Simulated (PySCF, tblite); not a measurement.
# C₇H₉BBrF: geometry, infrared bands and NMR shifts

What infrared bands and NMR shifts should C₇H₉BBrF (`C=C(C)C(=C=CC)B(F)Br`) show?

Programs: tblite 0.8.0 and PySCF 2.14.0, with density-fitted response routines of our own. Each step states its level of theory. These are calculated values for one molecule in the gas phase, unless marked as measured. Atoms are numbered from 0 throughout.

## Step 1: The starting structure

19 atoms, charge 0, multiplicity 1; geometry from: force field or distance geometry start.

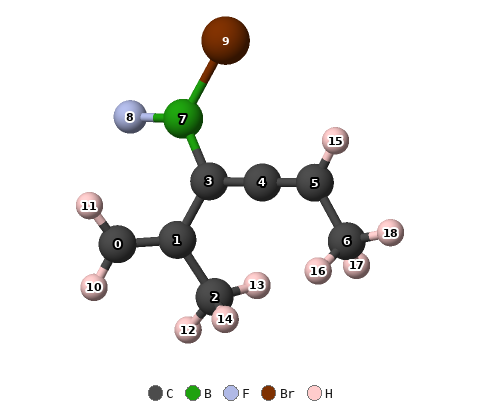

The starting geometry (carbon dark grey, boron green, fluorine light blue, bromine brown, hydrogen pink), atoms numbered; sticks join atoms by distance.

## Step 2: Geometry optimisation with GFN2-xTB

The job: settings as JSON, then the geometry in Å.

```
{"job": {"kind": "relax", "xc": "GFN2-xTB", "basis": "xTB"}, "charge": 0, "multiplicity": 1}
C     -2.480600     0.849500    -0.271100
C     -1.394700     0.107600    -0.132200
C     -1.341000    -0.929400     0.980500
C     -0.176600     0.367400    -0.950500
C      1.007800     0.219400    -0.397700
C      2.184000     0.081500     0.131900
C      2.333200    -0.484600     1.502300
B     -0.258300     0.733000    -2.469600
F     -1.529800     0.677200    -3.160600
Br     1.381800     1.115100    -3.543100
H     -3.361500     0.692500     0.354500
H     -2.538200     1.650600    -0.994200
H     -2.363400    -1.355200     1.169900
H     -0.668400    -1.761600     0.697100
H     -0.984500    -0.446800     1.914600
H      3.064100     0.387400    -0.408200
H      1.788600     0.147500     2.242400
H      1.922500    -1.525600     1.533400
H      3.405200    -0.516300     1.793300
```

Launch:

```
$ OMP_NUM_THREADS=1 python probes_run.py task.json out
```

One launch serves the whole session: the jobs run in the order shown.

The program printed:

```text
step      E/eV     max force
  0    -804.12760    2.981
  1    -804.42068    1.879
  2    -804.50891    3.055
  3    -804.67232    0.818
  4    -804.75113    0.855
  5    -804.87821    1.161
  6    -804.92249    0.862
  7    -805.05318    0.844
  8    -805.09049    0.609
  9    -805.14738    0.700
 10    -805.19884    0.585
 11    -805.27001    0.812
 12    -805.33742    0.810
 13    -805.40758    0.731
 14    -805.48269    0.650
 15    -805.54664    0.936
 16    -805.63484    0.849
 17    -805.70223    0.799
 18    -805.77252    0.901
 19    -805.82167    0.631
 20    -805.88560    0.466
 21    -805.92176    0.438
 22    -805.95243    0.417
 23    -805.97668    0.407
 24    -806.00405    0.337
 25    -806.02011    0.276
 26    -806.03164    0.313
 27    -806.04004    0.305
 28    -806.04782    0.206
 29    -806.05295    0.197
 30    -806.05849    0.161
 31    -806.06417    0.190
 32    -806.06993    0.185
 33    -806.07486    0.171
 34    -806.07952    0.152
 35    -806.08426    0.202
 36    -806.08899    0.193
 37    -806.09349    0.192
 38    -806.09849    0.249
 39    -806.10417    0.190
 40    -806.11171    0.173
 41    -806.11690    0.194
 42    -806.12333    0.217
 43    -806.13065    0.264
 44    -806.13878    0.237
 45    -806.14656    0.176
 46    -806.15360    0.213
 47    -806.16021    0.207
 48    -806.16592    0.185
 49    -806.17034    0.162
 50    -806.17325    0.121
 51    -806.17516    0.122
 52    -806.17691    0.111
 53    -806.17865    0.097
 54    -806.18056    0.141
 55    -806.18269    0.122
 56    -806.18485    0.127
 57    -806.18674    0.116
 58    -806.18840    0.094
 59    -806.18992    0.092
 60    -806.19157    0.097
 61    -806.19306    0.095
 62    -806.19419    0.077
 63    -806.19522    0.078
 64    -806.19643    0.090
 65    -806.19788    0.125
 66    -806.19956    0.103
 67    -806.20093    0.083
 68    -806.20177    0.072
 69    -806.20251    0.095
 70    -806.20336    0.105
 71    -806.20418    0.077
 72    -806.20484    0.059
 73    -806.20542    0.064
 74    -806.20615    0.085
 75    -806.20719    0.113
 76    -806.20833    0.102
 77    -806.20930    0.073
 78    -806.21013    0.069
 79    -806.21096    0.077
 80    -806.21183    0.068
 81    -806.21248    0.048
 82    -806.21286    0.040
 83    -806.21312    0.038
 84    -806.21346    0.051
 85    -806.21404    0.056
 86    -806.21455    0.058
 87    -806.21497    0.049
 88    -806.21534    0.047
 89    -806.21575    0.048
 90    -806.21616    0.050
 91    -806.21652    0.056
 92    -806.21680    0.042
 93    -806.21704    0.029
 94    -806.21722    0.028
 95    -806.21733    0.028
 96    -806.21741    0.020
 97    -806.21748    0.024
 98    -806.21756    0.024
 99    -806.21764    0.022
100    -806.21770    0.018
101    -806.21777    0.016
102    -806.21785    0.020
103    -806.21796    0.027
104    -806.21808    0.033
105    -806.21824    0.035
106    -806.21846    0.031
107    -806.21876    0.036
108    -806.21909    0.040
109    -806.21938    0.034
110    -806.21964    0.033
111    -806.21995    0.039
112    -806.22034    0.047
113    -806.22074    0.048
114    -806.22103    0.036
115    -806.22121    0.029
116    -806.22134    0.022
117    -806.22147    0.026
118    -806.22160    0.025
119    -806.22173    0.029
120    -806.22189    0.037
121    -806.22211    0.035
122    -806.22246    0.039
123    -806.22288    0.053
124    -806.22329    0.049
125    -806.22364    0.044
126    -806.22391    0.037
127    -806.22414    0.031
128    -806.22437    0.029
129    -806.22460    0.029
130    -806.22479    0.043
131    -806.22497    0.036
132    -806.22512    0.024
133    -806.22523    0.022
134    -806.22528    0.018
135    -806.22533    0.018
136    -806.22538    0.019
137    -806.22544    0.025
138    -806.22552    0.032
139    -806.22563    0.026
140    -806.22576    0.030
141    -806.22588    0.027
142    -806.22598    0.025
143    -806.22607    0.028
144    -806.22618    0.024
145    -806.22630    0.026
146    -806.22647    0.029
147    -806.22671    0.040
148    -806.22706    0.055
149    -806.22742    0.058
150    -806.22772    0.088
151    -806.22823    0.056
152    -806.22870    0.044
153    -806.22907    0.052
154    -806.22940    0.057
155    -806.22970    0.034
156    -806.23001    0.033
157    -806.23025    0.032
158    -806.23048    0.036
159    -806.23059    0.049
160    -806.23077    0.030
161    -806.23087    0.018
162    -806.23097    0.022
163    -806.23101    0.014
164    -806.23105    0.011
165    -806.23108    0.014
166    -806.23110    0.010
```

Hardware: 1 thread of Arm Neoverse N1, shared host.

Relaxation path: (not every step is listed)

| step | energy from step 0 (eV) | largest force (eV/Å) |
| --- | --- | --- |
| 0 | 0.0000 | 2.9812 |
| 1 | -0.2931 | 1.8788 |
| 2 | -0.3813 | 3.0549 |
| 3 | -0.5447 | 0.8176 |
| 4 | -0.6235 | 0.8549 |
| 5 | -0.7506 | 1.1611 |
| 6 | -0.7949 | 0.8617 |
| 7 | -0.9256 | 0.8436 |
| 8 | -0.9629 | 0.6091 |
| 23 | -1.8491 | 0.4074 |
| 38 | -1.9709 | 0.2493 |
| 53 | -2.0510 | 0.0968 |
| 68 | -2.0742 | 0.0718 |
| 83 | -2.0855 | 0.0383 |
| 98 | -2.0900 | 0.0237 |
| 113 | -2.0931 | 0.0477 |
| 128 | -2.0968 | 0.0286 |
| 143 | -2.0985 | 0.0281 |
| 158 | -2.1029 | 0.0361 |
| 161 | -2.1033 | 0.0180 |
| 162 | -2.1034 | 0.0225 |
| 163 | -2.1034 | 0.0143 |
| 164 | -2.1034 | 0.0114 |
| 165 | -2.1035 | 0.0145 |
| 166 | -2.1035 | 0.0103 |

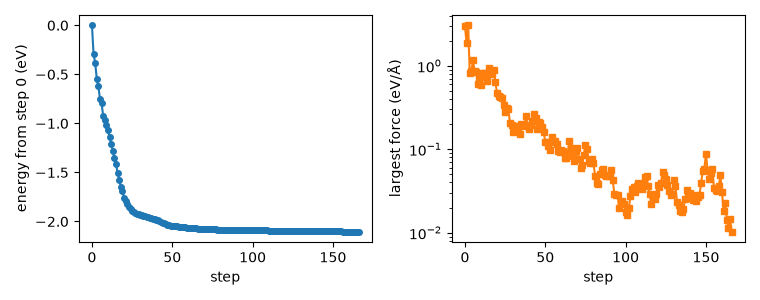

Energy and force, step by step.

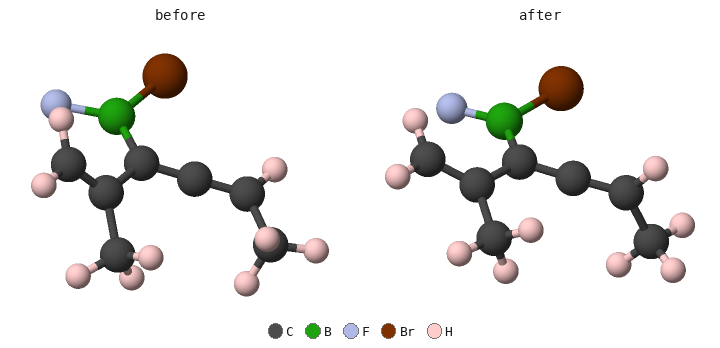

Before and after, at one scale.

Close pairs (by a distance rule), those that changed most:

| bond | before (Å) | after (Å) | change (Å) |
| --- | --- | --- | --- |
| B7–F8 | 1.448 | 1.319 | -0.130 |
| B7–Br9 | 1.997 | 1.891 | -0.106 |
| C2–H12 | 1.124 | 1.086 | -0.037 |
| C6–H17 | 1.120 | 1.087 | -0.033 |
| C6–H16 | 1.115 | 1.089 | -0.026 |
| C6–H18 | 1.111 | 1.089 | -0.022 |
| C1–C2 | 1.522 | 1.500 | -0.022 |
| C2–H14 | 1.110 | 1.090 | -0.020 |

The next job starts from the end point, and lists it.

## Step 3: Vibrational analysis with GFN2-xTB

The job: settings as JSON, then the geometry in Å.

```
{"job": {"kind": "ir", "xc": "GFN2-xTB", "basis": "xTB"}, "charge": 0, "multiplicity": 1}
C     -2.712418     0.595220    -0.709441
C     -1.589644     0.203894    -0.117548
C     -1.587389    -0.434497     1.239892
C     -0.259169     0.399526    -0.736876
C      0.821756     0.370881     0.026591
C      1.920702     0.343235     0.704038
C      2.742329    -0.886034     0.953223
B     -0.044878     0.580084    -2.260257
F     -0.999561     0.425819    -3.156650
Br     1.660448     0.968786    -2.978146
H     -3.668363     0.449745    -0.235644
H     -2.730829     1.073026    -1.672269
H     -2.603466    -0.603082     1.585208
H     -1.058151    -1.386401     1.211967
H     -1.074471     0.208556     1.954688
H      2.305429     1.260669     1.133049
H      2.884144    -1.028511     2.023533
H      2.262137    -1.766741     0.535206
H      3.721592    -0.764926     0.491976
```

The program printed:

```text
mode    cm-1     km/mol
  1      27.9      0.44
  2      31.4      0.45
  3      60.5      0.73
  4     104.0      0.27
  5     132.5      0.98
  6     139.1      0.38
  7     150.3      0.33
  8     189.0      0.64
  9     223.1      1.58
 10     240.2      1.99
 11     289.2     11.73
 12     344.3      2.35
 13     419.9     20.41
 14     449.8     29.61
 15     474.1      3.94
 16     520.5      8.37
 17     565.3     25.64
 18     584.7      9.16
 19     703.3      9.65
 20     764.1      4.67
 21     787.5     99.88
 22     892.8     22.21
 23     945.5      2.70
 24     972.3     30.70
 25    1009.3     26.94
 26    1024.7      0.61
 27    1042.6      2.25
 28    1064.9      2.16
 29    1076.1     52.31
 30    1172.5     12.68
 31    1245.0    194.64
 32    1293.3    293.16
 33    1377.8     77.23
 34    1389.6      2.67
 35    1398.8      4.21
 36    1426.5      9.73
 37    1472.3      4.78
 38    1474.7      5.28
 39    1479.0      4.73
 40    1483.7      2.38
 41    1692.6     15.82
 42    2024.2    180.14
 43    3003.2     24.84
 44    3009.7     20.88
 45    3017.9     17.87
 46    3019.5     10.53
 47    3020.9     14.77
 48    3051.2     25.78
 49    3051.9     24.88
 50    3112.7     25.56
 51    3148.3     30.72
```

The strongest bands and the atoms that carry them (share of the mass-weighted mode):

| cm⁻¹ | km/mol | atoms |
| --- | --- | --- |
| 788 | 99.9 | B7 50 %, C2 11 % |
| 972 | 30.7 | C6 17 %, H16 11 % |
| 1076 | 52.3 | C3 31 %, B7 19 %, H12 11 % |
| 1245 | 194.6 | B7 37 %, C1 22 %, F8 13 % |
| 1293 | 293.2 | C1 31 %, B7 27 %, C3 24 % |
| 1378 | 77.2 | C3 36 %, C5 36 % |
| 2024 | 180.1 | C4 65 %, C5 22 %, C3 11 % |
| 3148 | 30.7 | H11 80 %, H10 11 % |

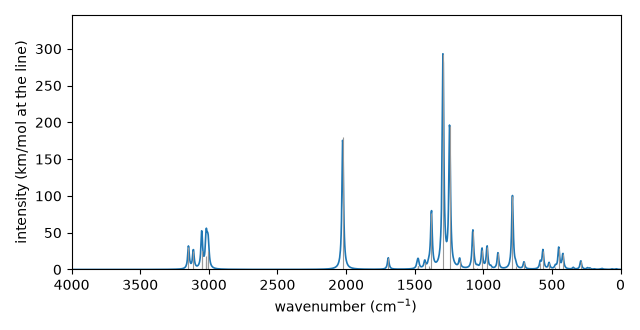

The infrared spectrum from these modes, unscaled. Lines are broadened to a width of 14 cm⁻¹ (Lorentzian).

## Step 4: NMR shieldings: PBE0/pcSseg-1

Settings changed since step 3:

```diff
@@ -1,2 +1,2 @@
-{"job": {"kind": "ir", "xc": "GFN2-xTB", "basis": "xTB"}, "charge": 0, "multiplicity": 1}
+{"job": {"kind": "nmr", "xc": "PBE0", "basis": "pcSseg-1"}, "charge": 0, "multiplicity": 1}
 C     -2.712418     0.595220    -0.709441
```

With the program's defaults for keys left out, this is: GIAO PBE0/pcSseg-1 NMR shielding, non-relativistic, gas phase.

The program printed:

```text
coarse grid: 76320 points
cycle   1  E = -2969.8892409119  dE =  1.450e-01  |g| = 8.820e-01  |ddm| = 4.385e+00
cycle   2  E = -2969.8578349230  dE =  3.141e-02  |g| = 8.330e-01  |ddm| = 9.917e-01
cycle   3  E = -2969.9579219910  dE = -1.001e-01  |g| = 2.482e-01  |ddm| = 6.916e-01
cycle   4  E = -2969.9670270698  dE = -9.105e-03  |g| = 6.848e-02  |ddm| = 2.363e-01
cycle   5  E = -2969.9679865683  dE = -9.595e-04  |g| = 2.557e-02  |ddm| = 8.959e-02
cycle   6  E = -2969.9681417214  dE = -1.552e-04  |g| = 6.110e-03  |ddm| = 2.643e-02
cycle   7  E = -2969.9681504099  dE = -8.688e-06  |g| = 7.847e-04  |ddm| = 5.930e-03
final grid: 162696 points
cycle   8  E = -2969.9681889650  dE = -3.995e-08  |g| = 8.194e-04  |ddm| = 2.917e-03
cycle   9  E = -2969.9681888860  dE =  7.900e-08  |g| = 9.963e-04  |ddm| = 1.655e-03
cycle  10  E = -2969.9681891181  dE = -2.320e-07  |g| = 1.363e-04  |ddm| = 9.403e-04
cycle  11  E = -2969.9681891226  dE = -4.579e-09  |g| = 2.562e-05  |ddm| = 1.562e-04
cycle  12  E = -2969.9681891228  dE = -1.364e-10  |g| = 9.957e-06  |ddm| = 3.215e-05
converged SCF energy = -2969.9681891228

GIAO shielding tensors (ppm)
atom      isotropic    diamagn.    paramagn.     s11        s22        s33       span
  0 C       63.706     252.033    -188.327    -36.749     76.462    151.404    188.153
  1 C       42.463     258.332    -215.869    -76.895     46.767    157.517    234.413
  2 C      159.924     247.864     -87.941    140.623    155.986    183.163     42.540
  3 C       77.258     261.563    -184.305     26.007     64.118    141.650    115.644
  4 C      -51.688     263.183    -314.871    -81.466    -53.989    -19.609     61.857
  5 C       92.914     263.902    -170.988     -0.764    117.653    161.853    162.617
  6 C      170.701     249.402     -78.701    163.427    165.303    183.372     19.946
  7 B       55.017     193.377    -138.360     22.899     68.474     73.677     50.778
  8 F      187.485     466.683    -279.198     33.166    117.131    412.159    378.992
  9 Br    2341.850    3125.207    -783.356   1837.086   2488.288   2700.178    863.092
 10 H       26.255      29.903      -3.648     23.820     24.803     30.141      6.321
 11 H       26.053      31.729      -5.677     22.751     24.983     30.425      7.674
 12 H       29.880      29.822       0.058     25.624     28.599     35.416      9.792
 13 H       29.975      31.204      -1.230     26.096     29.472     34.356      8.260
 14 H       29.414      30.768      -1.354     25.050     29.164     34.029      8.980
 15 H       25.977      32.032      -6.055     23.716     26.598     27.618      3.902
 16 H       29.796      28.905       0.891     25.422     27.272     36.694     11.271
 17 H       29.918      31.486      -1.568     26.497     29.343     33.913      7.415
 18 H       29.658      28.144       1.513     25.060     28.009     35.904     10.844
```

Wall time 1.8 min (1 thread of Arm Neoverse N1, shared host); peak memory 1 GiB.

Shifts follow as δ = σ(reference) − σ, with reference shieldings (ppm) from runs at the same level and on the same kind of geometry: 1H TMS 31.72, 13C TMS 186.9, 19F CFCl3 170.9, 11B BF3·OEt2 100.1, 79Br HBr 2622. The references are single molecules in the gas phase, so shifts against H2O, NH3, PH3, H3PO4 or CFCl3 are not on the usual liquid scales and can be off by tens of ppm. Atoms listed in one row are averaged.

| atoms | environment | σ (ppm) | δ (ppm) | δ scaled to CDCl3 |
| --- | --- | --- | --- | --- |
| C4 | central carbon of an allene | -51.7 | 238.6 | 231.0 |
| C1 | fully substituted alkene carbon | 42.5 | 144.5 | 139.1 |
| C0 | terminal =CH2 carbon | 63.7 | 123.2 | 118.3 |
| C3 | terminal carbon of a cumulated C=C=C unit | 77.3 | 109.7 | 105.1 |
| C5 | terminal carbon of a cumulated C=C=C unit | 92.9 | 94.0 | 89.8 |
| C2 | allylic methyl carbon | 159.9 | 27.0 | 24.4 |
| C6 | allylic methyl carbon | 170.7 | 16.2 | 13.9 |
| H15 | hydrogen on a terminal carbon of a cumulated C=C=C unit | 25.98 | 5.74 | 5.52 |
| H11 | hydrogen on a terminal =CH2 carbon | 26.05 | 5.66 | 5.45 |
| H10 | hydrogen on a terminal =CH2 carbon | 26.25 | 5.46 | 5.25 |
| H12, H13, H14 | hydrogen on an allylic methyl carbon | 29.76 | 1.96 | 1.95 |
| H16, H17, H18 | hydrogen on an allylic methyl carbon | 29.79 | 1.93 | 1.92 |
| B7 | boron bonded to C, Br, F | 55.0 | 45.1 | – |
| F8 | fluorine bonded to B | 187.5 | -16.5 | – |
| Br9 | bromine bonded to B | 2342 | 280 | – |

The scaled column applies a straight-line fit of computed shieldings to shifts measured in CDCl3, with any fitted terms for Cl, Br or S neighbours, and one for carbons that bear F (root-mean-square error 0.16 ppm for H, 1.9 ppm for C).

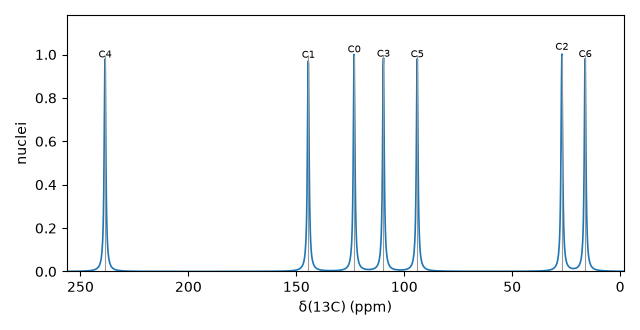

13C lines at the computed shifts, without couplings. Lines are broadened to a width of 0.89 ppm (Lorentzian).

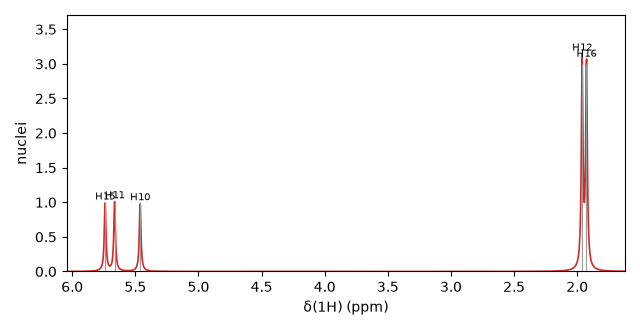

1H lines at the computed shifts, without couplings. Lines are broadened to a width of 0.02 ppm (Lorentzian).

The run also stored atomic charges by several schemes (e):

| atoms | Mulliken | IAO | Hirshfeld | ESP fit |
| --- | --- | --- | --- | --- |
| C0 | -0.07 | -0.33 | -0.11 | -0.69 |
| C1 | -0.38 | 0.04 | 0.01 | 0.31 |
| C2 | -0.12 | -0.42 | -0.12 | -0.51 |
| C3 | -0.31 | -0.21 | -0.10 | 0.11 |
| C4 | 0.04 | 0.07 | 0.03 | -0.36 |
| C5 | -0.27 | -0.18 | -0.04 | 0.14 |
| C6 | -0.22 | -0.41 | -0.10 | -0.38 |
| B7 | 0.72 | 0.38 | 0.21 | 0.26 |
| F8 | -0.26 | -0.29 | -0.11 | -0.20 |
| Br9 | -0.25 | -0.04 | -0.07 | -0.12 |

Hirshfeld charges:

C0 -0.11; C1 0.01; C2 -0.12; C3 -0.10; C4 0.03; C5 -0.04; C6 -0.10; B7 0.21; F8 -0.11; Br9 -0.07; H10 0.05; H11 0.04; H12 0.05; H13 0.04; H14 0.04; H15 0.06; H16 0.05; H17 0.05; H18 0.05

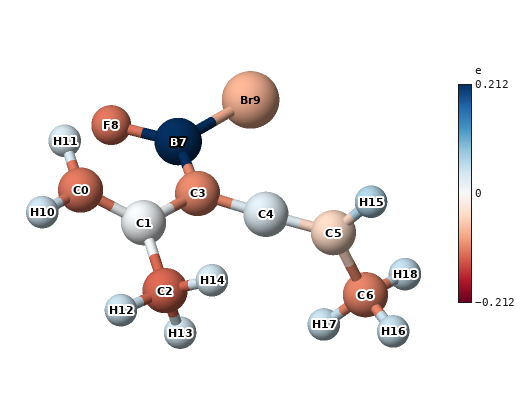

Hirshfeld charges, as colours on the atoms.

Mayer bond orders: C0–C1 1.96, C1–C2 1.08, C1–C3 1.03, C3–C4 1.72, C4–C5 1.95, C5–C6 1.06, C3–B7 0.96, B7–F8 1.13, B7–Br9 1.06.

## Step 5: Results

```
                                                              quantity                                             value
                             strongest single infrared mode (GFN2-xTB)                             1293 cm⁻¹, 293 km/mol
                                          zero-point energy (GFN2-xTB)                                     88.1 kcal/mol
                                13C shifts against TMS (PBE0/pcSseg-1)  238.6, 144.5, 123.2, 109.7, 94.0, 27.0, 16.2 ppm
1H shifts against TMS (PBE0/pcSseg-1, means over atoms taken as alike)                  5.74, 5.66, 5.46, 1.96, 1.93 ppm
                           11B shifts against BF3·OEt2 (PBE0/pcSseg-1)                                          45.1 ppm
                              19F shifts against CFCl3 (PBE0/pcSseg-1)                                         -16.5 ppm
                               79Br shifts against HBr (PBE0/pcSseg-1)                                           280 ppm
```

**Reading.** The optimisation took 166 steps and gained 2.103 eV; among the close pairs (by a distance rule), B7–F8 changed most, from 1.448 to 1.319 Å. All 51 modes are real, so the xTB geometry is a minimum. The strongest single mode, at 1293 cm⁻¹, has its largest shares on C1, B7 and C3 (the list is cut at 3 atoms). GFN2-xTB is a fitted tight-binding method: band positions and strengths are rough. Its intensities can rank the bands wrongly. C4 (central carbon of an allene) lies farthest downfield among carbon, at 238.6 ppm; the central sp carbon of an allene is among the most deshielded carbons of hydrocarbons. The most deshielded hydrogen is H15 (hydrogen on a terminal carbon of a cumulated C=C=C unit), at 5.74 ppm: a vinylic proton, deshielded by the sp2 carbon and the C=C anisotropy. At PBE0/pcSseg-1: The largest span, 863 ppm, is at Br9, where the paramagnetic term is -783 ppm. Spin-orbit coupling is left out, which matters for shieldings and couplings at and beside the heavy atoms.
